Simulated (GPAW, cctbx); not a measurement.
# ZnSb2Pt6: deformation density and structure factors from DFT

Aim: compute the bonding part of the density of ZnSb2Pt6, find which reflections carry it, and see how it biases an ordinary refinement.

The start was made by putting kin elements into a known structure type; the compound need not exist, or be stable, in this form. All numbers below are calculated.

**1. Find the equilibrium geometry**

The density hangs on the geometry, so cell and atoms are relaxed first, with the symmetry held. The cutoff is set higher than for the density because stress converges slowly with plane waves.

Settings: GPAW 26.7.0, PBE, 570 eV, 6×3×3 k-points (along the axes of the calculation cell), Fermi–Dirac width 0.1 eV, BFGS to 0.03 eV/Å.

```text
cell
1.0
     0.000000000    0.000000000    3.411000000
     7.229000000    0.000000000    0.000000000
    -3.614500000    6.260497644    0.000000000
Pt Sb Zn
6 2 1
Direct
0.000000000 0.401900000 0.401900000
0.000000000 0.000000000 0.598100000
0.000000000 0.598100000 0.000000000
0.500000000 0.761500000 0.761500000
0.500000000 0.000000000 0.238500000
0.500000000 0.238500000 0.000000000
0.500000000 0.666666667 0.333333333
0.500000000 0.333333333 0.666666667
0.000000000 0.000000000 0.000000000
```

```console
$ OMP_NUM_THREADS=1 mpirun -n 4 gpaw python run.py > gpaw.log
```

```text
BFGS:    0      -49.837425        2.267051
BFGS:    1      -50.059367        1.843666
BFGS:    2      -50.653460        0.693614
BFGS:    3      -50.748939        0.711267
...
BFGS:   17      -50.912266        0.060650
BFGS:   18      -50.913120        0.031860
BFGS:   19      -50.913681        0.014496
cell  3.5239 7.1028 7.1028  120.00 90.00 90.00
volume 153.961 A^3, largest force 0.015 eV/A, largest stress 0.05 GPa
```

After 19 steps the volume has changed by -0.3 % and the energy by -1.076 eV; the largest stress left is 0.05 GPa. It took 10 min on 4 cores of Arm Neoverse V2 (shared host), peak memory 1.7 GiB.

Relaxed structure: P-62m (no. 189), a = 7.1028 Å, b = 7.1028 Å, c = 3.5239 Å, α = 90.00°, β = 90.00°, γ = 120.00°.

```
atom  mult.       x       y    z
 Pt1      3  0.3735  0.3735    0
 Pt2      3  0.7283  0.7283  1/2
 Sb1      2     2/3     1/3  1/2
 Zn1      1       0       0    0
```

**2. The all-electron density**

X-rays see the whole electron density, so the PAW density is rebuilt with its core regions. Subtracting spherical free atoms from the same code cancels the cores and leaves the deformation density Δρ, the part due to bonding.

Settings: PBE, 450 eV, 7×4×4 k-points (along the axes of the calculation cell), Fermi–Dirac width 0.1 eV; primitive cell of 9 atoms.

```console
$ OMP_NUM_THREADS=1 mpirun -n 4 gpaw python run.py > gpaw.log
```

```text
|iter:   1|       0s |  -51.921976 | +0.72 |       |
|iter:   2|       3s |  -51.906554 | -0.76 | -1.34 |
|iter:   3|       5s |  -51.289877 | -0.73 | -1.39 |
...
|iter:  13|      32s |  -50.663487c| -6.34 | -5.38c|
|iter:  14|      35s |  -50.663487c| -6.93 | -6.10c|
|iter:  15|      37s |  -50.663487c| -7.73c| -6.36c|
```

```text
grid (36, 70, 70)  electrons 600.000  moved by bonding 1.931 e
deformation density beyond 0.5 A of the nuclei: max 0.172, min -0.222 e/A^3
atom        x       y       z   Voronoi charge  moment
Pt1    0.0000  0.3735  0.3735     -0.037       0.00
Pt2    0.0000  1.0000  0.6265     -0.037       0.00
Pt3    0.0000  0.6265  0.0000     -0.037       0.00
Pt4    0.5000  0.7283  0.7283     -0.023       0.00
Pt5    0.5000  0.0000  0.2717     -0.023       0.00
Pt6    0.5000  0.2717  0.0000     -0.023       0.00
Sb7    0.5000  0.6667  0.3333      0.098       0.00
Sb8    0.5000  0.3333  0.6667      0.098       0.00
Zn9    0.0000  0.0000  0.0000     -0.014       0.00
mean inner potential of superposed free atoms 28.878 V
total magnetic moment 0.000 muB
```

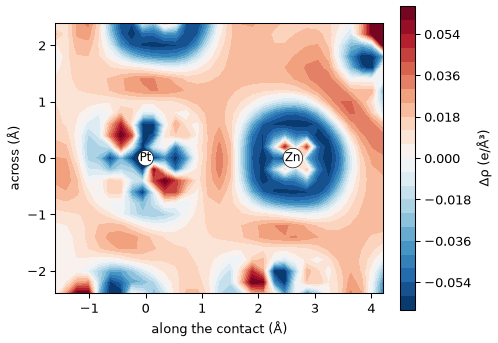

Deformation density in a plane through the shortest contact of the Pt atom at the origin; red gains electrons, blue loses them.

Pt gains most (-0.03 e) and Sb loses most (+0.10 e), in averages over each element's sites; Pt is the most electronegative element, but the order of the others doesn't follow electronegativity. Such charges fall far short of formal ones, since overlapping free atoms already put density on their neighbours. Along the shortest contact from the Pt atom at the map's origin, Pt–Zn at 2.61 Å, Δρ is +0.04 e/Å³ at the midpoint: little piles up between the atoms, as is usual in a metallic crystal, which this run finds. At the midpoints of other shortest contacts it is +0.07 (Pt–Sb, 2.61 Å) and +0.04 (Pt–Pt, 2.96 Å) e/Å³. Point values carry grid noise of about 0.01 e/Å³. The run needed 15 iterations, 49 s.

**3. Structure factors**

The Fourier components of Δρ, added to those of the free atoms, give the static X-ray structure factors; the Mott–Bethe relation turns them into the Fourier components V of the potential that fast electrons feel.

```text
static structure factors of the conventional cell: F in electrons, V (Mott-Bethe) in volts
   h  k  l      d  |F| table  |F| free   |F| DFT   change   |V| free  |V| DFT  change %
   1  0  0  6.1512     4.838     4.837     4.868    0.031     0.357    0.392      9.9
   1  1  0  3.5514    73.973    73.777    73.910    0.133     0.991    0.951     -4.0
   0  0  1  3.5239    62.739    62.774    62.685   -0.089     3.411    3.444      1.0
   2  0  0  3.0756    15.050    15.091    15.082   -0.010     0.854    0.856      0.3
   1  0  1  3.0577     9.392     9.343     9.349    0.006     0.627    0.629      0.3
   1  1  1  2.5014   317.861   317.706   317.228   -0.478    10.685   10.773      0.8
   2  1  0  2.3249   180.779   180.707   180.356   -0.351     5.873    5.930      1.0
   2  0  1  2.3172   186.559   186.395   185.984   -0.412     6.708    6.774      1.0
   3  0  0  2.0504   366.364   366.027   365.271   -0.756    12.180   12.274      0.8
   2  1  1  1.9406   111.511   111.332   111.066   -0.266     3.874    3.904      0.8
   2  2  0  1.7757    66.954    66.903    66.943    0.040     1.666    1.670      0.2
   3  0  1  1.7722    12.004    12.172    12.296    0.125     0.797    0.785     -1.5
   0  0  2  1.7619   452.619   452.050   451.560   -0.490    13.674   13.719      0.3
   3  1  0  1.7060   107.134   107.014   106.933   -0.081     2.987    2.994      0.2
```

The largest X-ray change is -0.76 e on 300, 0.2 % of |F|. For electrons V goes as (Z − F)/g², so a change of F counts against Z − F, which is small at low angle and wherever the atoms' terms cancel: |V| of 100 moves by +9.9 % (0.36 to 0.39 V) against +0.6 % in |F|. The last three rows still change by up to 0.49 e; the table stops while the angles are still low. The tabulated Hartree–Fock atoms differ from the free DFT atoms by up to 0.57 e, so the choice of reference atom matters too.

**4. Which functional?**

The same geometry is run with other functionals, to see whether the bonding signal is larger than the spread between approximations. Free atoms are LDA for LDA and PBE otherwise; meta-GGAs and hybrids keep PBE cores. Any other changed setting is in the row's label.

| run | ΔF 300 (e) | ΔF 111 (e) | ΔF 201 (e) | q(Pt) (e) | moved (e) | time |
| --- | --- | --- | --- | --- | --- | --- |
| PBE | -0.756 | -0.478 | -0.412 | -0.030 | 1.931 | 49 s |
| LDA | -0.765 | -0.478 | -0.412 | -0.031 | 1.893 | 45 s |
| r2SCAN | -0.669 | -0.319 | -0.339 | -0.044 | 1.841 | 1.9 min |

At the base's settings ΔF(300) spans -0.765 to -0.669 e, a spread of 13 % of the PBE value; over the three listed reflections the spread is at most 33 %, so the sign holds and the size hangs on the functional. Times are from shared hosts.

**5. What a spherical-atom refinement makes of it**

Routine crystallography fits spherical atoms. To see the bias, intensities are simulated from tabulated atoms plus the DFT change ΔF, so that bonding alone can misfit (7094 reflections of the full sphere, merged to the counts below, to 0.45 Å, 1.5 % proportional noise plus counting noise, assumed isotropic U as listed, Δρ smeared by the mean U) and refined with cctbx over different ranges.

```
                    range  data      R1  GooF  U Pt1 (true 0.0026)  U Pt2 (true 0.0026)  U Sb1 (true 0.003)  U Zn1 (true 0.0037)  largest shift (Å)  Δρ max, min (e/Å³)
                 all data   701  0.0041  0.95               0.0026               0.0026              0.0030               0.0037             0.0001         1.22, -0.63
 low resolution, d > 0.84   125  0.0035  1.00               0.0025               0.0026              0.0029               0.0037             0.0001         0.71, -0.35
     high order, d < 0.75   530  0.0043  0.94               0.0026               0.0026              0.0030               0.0037             0.0001         0.47, -0.52
occupancies free, d > 0.7   206  0.0036  0.98               0.0026               0.0026              0.0029               0.0036             0.0001         0.67, -0.41
```

With all data GooF is 0.95, so at this noise the bonding hardly shows; the top residual peak lies 1.76 Å from Zn and 1.76 Å from Zn. No U is off by more than 3 s.u. at low resolution. With Pt1 held at 1 and the scale free, the other occupancies refine to Pt2 0.999(0.002), Sb1 0.996(0.002) and Zn1 0.996(0.005), within three s.u. of full.

**6. Answer**

Bonding moves 1.93 e in the primitive cell of ZnSb2Pt6 and changes the structure factors of the conventional cell in the table above by at most 0.76 e (300, 0.2 %), and among reflections above 2 % of the strongest by up to 1.0 % (301). The shortest bond, Pt–Zn, has Δρ = +0.04 e/Å³ at its midpoint, with no localised bond charge. At the base's settings ΔF(300) spans -0.765 to -0.669 e, a spread of 13 % of the PBE value; over the three listed reflections the spread is at most 33 %, so the sign holds and the size hangs on the functional. With all data GooF is 0.95, so at this noise the bonding hardly shows. Limits: static density, frozen cores, no spin–orbit coupling.

[Outputs are excerpts: Python notices, other lines and further rows are left out; steps that failed or that the build refused (PBEsol, TPSS) are not shown.]

[Logs are printed without paths, hosts, clocks, repeated set-up lines and the standing remarks that a program may print on its own settings, such as how far it seeks lower states.]
